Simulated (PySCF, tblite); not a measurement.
# C₅H₈F₂Ge: geometry, infrared bands and NMR shifts

Aim: predict the infrared bands and NMR shifts of C₅H₈F₂Ge (`F[CH](F)[GeH]1[CH2]C=C[CH2]1`).

The runs use tblite 0.8.0 and PySCF 2.14.0, with density-fitted response routines of our own; the level of theory stands in each step. All values are computed, except where a source is named. Atoms count from 0, in the outputs and in this text.

## Step 1: The starting structure

16 atoms, charge 0, multiplicity 1; geometry from: force field or distance geometry start.

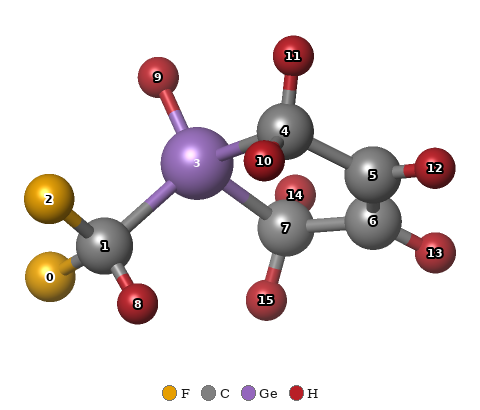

As it starts; fluorine amber, carbon grey, germanium purple, hydrogen red, atoms numbered.

## Step 2: Relaxing the molecule with GFN2-xTB

Job settings and geometry (Å):

```
{"job": {"kind": "relax", "xc": "GFN2-xTB", "basis": "xTB"}, "charge": 0, "multiplicity": 1}
F      2.720800     0.617200    -1.589500
C      2.095200     0.811900    -0.374200
F      3.056900     0.744300     0.642200
Ge     0.771800    -0.577500    -0.093200
C     -0.304800    -0.215200     1.477100
C     -1.677800     0.053700     0.923600
C     -1.871500    -0.018500    -0.401600
C     -0.712500    -0.366900    -1.281500
H      1.608400     1.795900    -0.345400
H      1.348400    -2.023000    -0.085100
H      0.078500     0.678700     2.000700
H     -0.326800    -1.097800     2.145400
H     -2.495800     0.304400     1.604900
H     -2.850300     0.163700    -0.823000
H     -0.923500    -1.313500    -1.819500
H     -0.524800     0.451700    -1.992300
```

Launch:

```bash
$ OMP_NUM_THREADS=1 python probes_run.py task.json out
```

The driver reads the jobs from task.json and runs them one after another.

Standard output:

```text
step      E/eV     max force
  0    -710.66713    2.029
  1    -710.80799    1.001
  2    -710.86044    0.681
  3    -710.89270    0.475
  4    -710.93748    0.374
  5    -710.95251    0.441
  6    -710.96833    0.377
  7    -710.97748    0.218
  8    -710.98299    0.192
  9    -710.98531    0.162
 10    -710.98678    0.124
 11    -710.98829    0.127
 12    -710.99004    0.119
 13    -710.99141    0.095
 14    -710.99228    0.074
 15    -710.99304    0.067
 16    -710.99414    0.096
 17    -710.99559    0.109
 18    -710.99692    0.091
 19    -710.99764    0.059
 20    -710.99796    0.049
 21    -710.99822    0.057
 22    -710.99862    0.081
 23    -710.99919    0.105
 24    -710.99982    0.095
 25    -711.00023    0.048
 26    -711.00042    0.037
 27    -711.00057    0.035
 28    -711.00080    0.063
 29    -711.00112    0.072
 30    -711.00150    0.052
 31    -711.00186    0.061
 32    -711.00221    0.060
 33    -711.00257    0.079
 34    -711.00287    0.067
 35    -711.00303    0.030
 36    -711.00309    0.020
 37    -711.00314    0.019
 38    -711.00319    0.027
 39    -711.00324    0.022
 40    -711.00326    0.009
```

Step by step: (not every step is listed)

```
step  energy from step 0 (eV)  largest force (eV/Å)
   0                   0.0000                2.0289
   1                  -0.1409                1.0006
   2                  -0.1933                0.6811
   3                  -0.2256                0.4746
   4                  -0.2704                0.3738
   5                  -0.2854                0.4409
   6                  -0.3012                0.3766
   7                  -0.3103                0.2183
   8                  -0.3159                0.1920
  10                  -0.3196                0.1245
  12                  -0.3229                0.1190
  14                  -0.3252                0.0744
  16                  -0.3270                0.0962
  18                  -0.3298                0.0913
  20                  -0.3308                0.0493
  22                  -0.3315                0.0811
  24                  -0.3327                0.0950
  26                  -0.3333                0.0371
  28                  -0.3337                0.0626
  30                  -0.3344                0.0518
  32                  -0.3351                0.0597
  34                  -0.3357                0.0670
  35                  -0.3359                0.0303
  36                  -0.3360                0.0199
  37                  -0.3360                0.0188
  38                  -0.3361                0.0266
  39                  -0.3361                0.0217
  40                  -0.3361                0.0093
```

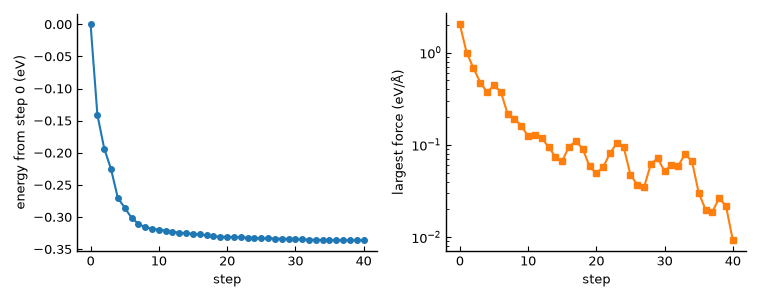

Energy and force, step by step.

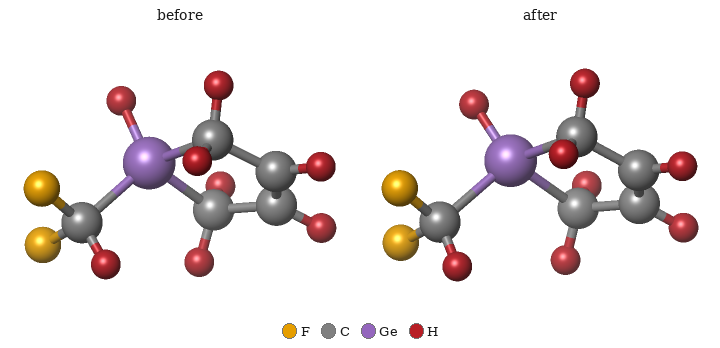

The geometry before (left) and after (right).

Distances of close pairs at the start and the end, largest changes first:

```
  bond  before (Å)  after (Å)  change (Å)
C1–Ge3       1.939      2.021      +0.082
Ge3–C7       1.913      1.990      +0.077
Ge3–C4       1.938      1.990      +0.052
Ge3–H9       1.556      1.511      -0.046
 C1–F2       1.401      1.360      -0.041
 F0–C1       1.381      1.360      -0.021
C7–H14       1.109      1.090      -0.019
 C5–C6       1.341      1.323      -0.018
```

The final coordinates are the input of the step that follows.

## Step 3: Harmonic vibrations with GFN2-xTB

Job settings and geometry (Å):

```
{"job": {"kind": "ir", "xc": "GFN2-xTB", "basis": "xTB"}, "charge": 0, "multiplicity": 1}
F      2.796501     0.619518    -1.559871
C      2.165611     0.834196    -0.374474
F      3.120232     0.742356     0.589642
Ge     0.770949    -0.598977    -0.082984
C     -0.354763    -0.241048     1.518223
C     -1.701420     0.051871     0.922976
C     -1.898169    -0.021763    -0.383043
C     -0.781364    -0.400509    -1.311983
H      1.805512     1.871582    -0.379402
H      1.519822    -1.910504    -0.121514
H     -0.005367     0.606008     2.111063
H     -0.420070    -1.094705     2.193128
H     -2.499067     0.319549     1.601545
H     -2.863732     0.183078    -0.823383
H     -1.027437    -1.321828    -1.840466
H     -0.634839     0.370122    -2.070870
```

Standard output:

```text
mode    cm-1     km/mol
  1      22.5      1.53
  2      41.2      2.17
  3      81.1      0.91
  4     127.6      1.50
  5     224.7      6.89
  6     233.4      1.49
  7     351.1      0.00
  8     359.0     24.60
  9     465.4     24.77
 10     520.0     10.88
 11     526.5      0.39
 12     540.1     81.47
 13     624.8      4.40
 14     651.4     46.91
 15     678.7    154.01
 16     754.6      1.50
 17     766.6     32.81
 18     792.6     38.77
 19     907.6      0.00
 20     959.1      1.58
 21     992.8    171.07
 22    1005.4      0.15
 23    1059.5     86.12
 24    1075.2      0.10
 25    1090.7     12.25
 26    1125.9      8.07
 27    1190.8      0.83
 28    1196.6     39.61
 29    1219.1      3.05
 30    1261.6      3.67
 31    1314.5      9.71
 32    1431.7      4.42
 33    1437.4     11.36
 34    1709.6     20.35
 35    1935.5    365.53
 36    2882.6     38.90
 37    2948.7     43.95
 38    2950.2     10.08
 39    2973.4      5.42
 40    2975.5     36.88
 41    3058.4     17.72
 42    3073.3     86.34
```

Which atoms move in the most intense modes:

```
cm⁻¹  km/mol                         atoms
 540    81.5                       H9 65 %
 651    46.9              H9 27 %, C1 20 %
 679   154.0   H9 34 %, H13 14 %, H12 14 %
 993   171.1     C1 58 %, F0 17 %, F2 17 %
1060    86.1     C1 54 %, F2 19 %, F0 19 %
1936   365.5                       H9 99 %
2949    44.0  H15 59 %, H14 18 %, H10 11 %
3073    86.3            H13 49 %, H12 43 %
```

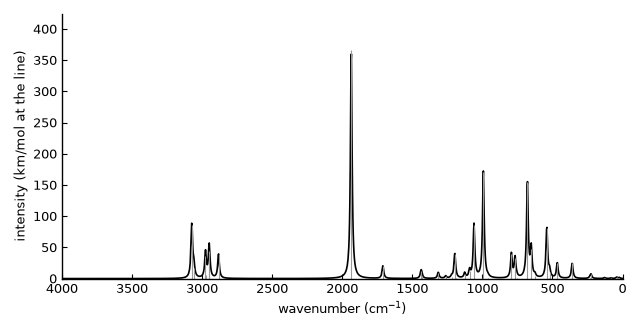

The infrared spectrum from these modes, unscaled. Lines are broadened to a width of 14 cm⁻¹ (Lorentzian).

## Step 4: Shielding tensors: PBE0/pcSseg-1

Same as in step 3 but for these lines:

```diff
@@ -1,2 +1,2 @@
-{"job": {"kind": "ir", "xc": "GFN2-xTB", "basis": "xTB"}, "charge": 0, "multiplicity": 1}
+{"job": {"kind": "nmr", "xc": "PBE0", "basis": "pcSseg-1"}, "charge": 0, "multiplicity": 1}
 F      2.796501     0.619518    -1.559871
```

Level: GIAO PBE0/pcSseg-1 NMR shielding, non-relativistic, gas phase.

Standard output:

```text
coarse grid: 63696 points
cycle   1  E = -2470.9275348548  dE =  3.010e-01  |g| = 1.094e+00  |ddm| = 3.709e+00
cycle   2  E = -2470.8139278608  dE =  1.136e-01  |g| = 1.339e+00  |ddm| = 1.261e+00
cycle   3  E = -2471.0600157404  dE = -2.461e-01  |g| = 1.396e-01  |ddm| = 8.187e-01
cycle   4  E = -2471.0629799616  dE = -2.964e-03  |g| = 5.697e-02  |ddm| = 9.699e-02
cycle   5  E = -2471.0633665511  dE = -3.866e-04  |g| = 6.738e-03  |ddm| = 3.173e-02
cycle   6  E = -2471.0633755196  dE = -8.968e-06  |g| = 1.842e-03  |ddm| = 8.623e-03
final grid: 135264 points
cycle   7  E = -2471.0633011669  dE =  3.206e-07  |g| = 2.258e-03  |ddm| = 4.450e-03
cycle   8  E = -2471.0633002902  dE =  8.767e-07  |g| = 2.976e-03  |ddm| = 4.353e-03
cycle   9  E = -2471.0633024146  dE = -2.124e-06  |g| = 1.446e-04  |ddm| = 2.420e-03
cycle  10  E = -2471.0633024181  dE = -3.477e-09  |g| = 1.674e-05  |ddm| = 1.484e-04
cycle  11  E = -2471.0633024181  dE = -5.093e-11  |g| = 7.350e-06  |ddm| = 2.085e-05
converged SCF energy = -2471.0633024181

GIAO shielding tensors (ppm)
atom      isotropic    diamagn.    paramagn.     s11        s22        s33       span
  0 F      315.828     472.024    -156.196    188.741    317.135    441.608    252.867
  1 C       56.538     248.182    -191.644     32.538     67.262     69.815     37.277
  2 F      315.816     472.023    -156.207    188.737    317.109    441.603    252.866
  3 Ge    1389.434    2753.712   -1364.278   1304.208   1420.401   1443.693    139.485
  4 C      167.224     251.782     -84.558    154.531    157.744    189.397     34.865
  5 C       48.520     255.082    -206.563    -58.185     62.995    140.748    198.933
  6 C       48.533     255.076    -206.543    -58.126     62.956    140.769    198.895
  7 C      167.213     251.797     -84.583    154.529    157.683    189.428     34.899
  8 H       25.177      29.497      -4.320     23.500     24.192     27.840      4.340
  9 H       26.838      28.273      -1.435     20.731     21.584     38.199     17.468
 10 H       29.763      30.837      -1.074     24.443     27.900     36.946     12.503
 11 H       29.749      29.880      -0.131     24.453     27.164     37.631     13.177
 12 H       25.491      30.050      -4.559     22.725     26.556     27.192      4.467
 13 H       25.493      30.053      -4.560     22.724     26.569     27.186      4.462
 14 H       29.748      29.881      -0.133     24.454     27.161     37.628     13.174
 15 H       29.762      30.839      -1.077     24.442     27.900     36.943     12.500
```

Wall time 65 s (1 thread of Arm Neoverse N1, shared host); peak memory 1 GiB.

Shifts follow as δ = σ(reference) − σ, with reference shieldings (ppm) from runs at the same level and on the same kind of geometry: ¹H TMS 31.72, ¹³C TMS 186.9, ¹⁹F CFCl3 170.9, ⁷³Ge GeMe4 1331. The references are single molecules in the gas phase, so shifts against H2O, NH3, PH3, H3PO4 or CFCl3 are not on the usual liquid scales and can be off by tens of ppm. Atoms listed in one row are averaged.

```
   atoms                                                  environment  σ (ppm)  δ (ppm)
  C5, C6                                                    alkene CH     48.5    138.4
      C1                                  sp3 CH bonded to 2 F and Ge     56.5    130.4
  C4, C7                                 allylic sp3 CH2 bonded to Ge    167.2     19.7
      H8                   hydrogen on an sp3 CH bonded to 2 F and Ge    25.18     6.54
H12, H13                                     hydrogen on an alkene CH    25.49     6.22
      H9  hydrogen on a germanium bonded to 3 C, in a 5-membered ring    26.84     4.88
H11, H14                  hydrogen on an allylic sp3 CH2 bonded to Ge    29.75     1.97
H10, H15                  hydrogen on an allylic sp3 CH2 bonded to Ge    29.76     1.95
  F0, F2                                      fluorine of a CF2 group    315.8   -144.9
     Ge3             germanium bonded to 3 C, H, in a 5-membered ring     1389      -58
```

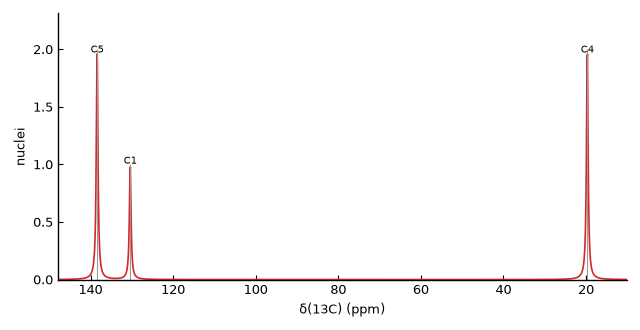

¹³C lines at the computed shifts, without couplings. Lines are broadened to a width of 0.47 ppm (Lorentzian).

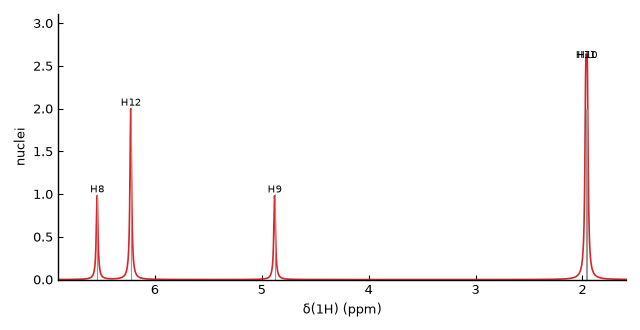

¹H lines at the computed shifts, without couplings. Lines are broadened to a width of 0.02 ppm (Lorentzian).

Charges from the same density, by scheme (e):

```
 atoms  Mulliken    IAO  Hirshfeld  ESP fit
F0, F2     -0.31  -0.30      -0.12    -0.22
    C1      0.27   0.21       0.06     0.29
   Ge3      0.62   0.74       0.37     0.14
C4, C7     -0.46  -0.51      -0.15    -0.09
C5, C6     -0.14  -0.16      -0.06    -0.17
```

Hirshfeld charges:

F0 -0.12; C1 0.06; F2 -0.12; Ge3 0.37; C4 -0.15; C5 -0.06; C6 -0.06; C7 -0.15; H8 0.04; H9 -0.06; H10 0.04; H11 0.04; H12 0.04; H13 0.04; H14 0.04; H15 0.04

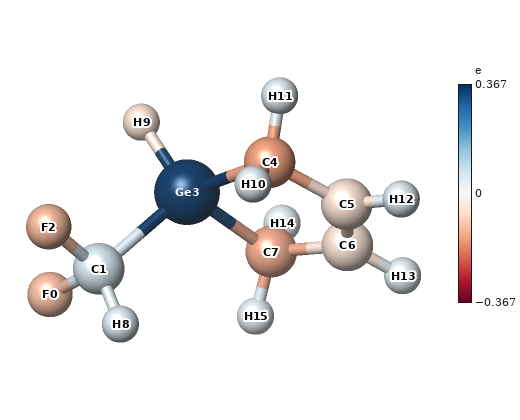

Hirshfeld charges, as colours on the atoms.

Mayer bond orders: F0–C1 0.90, C1–F2 0.90, C1–Ge3 0.86, Ge3–C4 0.94, C4–C5 1.00, C5–C6 1.91, C6–C7 1.00, C7–Ge3 0.94.

Ring of atoms Ge3, C4, C5, C6, C7: NICS(0) -2.9, NICS(1) -3.3, NICS(1)zz -2.2 ppm (means of both faces).

## Step 5: Summary of results

```
                                                                 quantity                             value
                                strongest single infrared mode (GFN2-xTB)             1936 cm⁻¹, 366 km/mol
                                             zero-point energy (GFN2-xTB)                     70.8 kcal/mol
  ¹³C shifts against TMS (PBE0/pcSseg-1, means over atoms taken as alike)            138.4, 130.4, 19.7 ppm
   ¹H shifts against TMS (PBE0/pcSseg-1, means over atoms taken as alike)  6.54, 6.22, 4.88, 1.97, 1.95 ppm
¹⁹F shifts against CFCl3 (PBE0/pcSseg-1, means over atoms taken as alike)                        -144.9 ppm
                                ⁷³Ge shifts against GeMe4 (PBE0/pcSseg-1)                           -58 ppm
```

Relaxing lowered the energy by 0.336 eV in 40 steps; the close pair that moved most is C1–Ge3, from 1.939 to 2.021 Å. No mode is imaginary among the 42: a minimum at this level. The strongest single mode, at 1936 cm⁻¹, moves mainly H9. Unscaled tight-binding wavenumbers are off by several per cent, some by more. Its intensities can rank the bands wrongly. C5, C6 (mean) (alkene CH) lies farthest downfield among carbon, at 138.4 ppm; an sp2 carbon of a C=C bond. H8 (hydrogen on an sp3 CH bonded to 2 F and Ge) lies farthest downfield among hydrogen, at 6.54 ppm; its carbon carries F, an electronegative neighbour. At PBE0/pcSseg-1: The widest tensor belongs to F0, F2: span 253 ppm, with a paramagnetic part of -156 ppm. Spin-orbit coupling is left out, which matters for shieldings and couplings at and beside the heavy atoms.
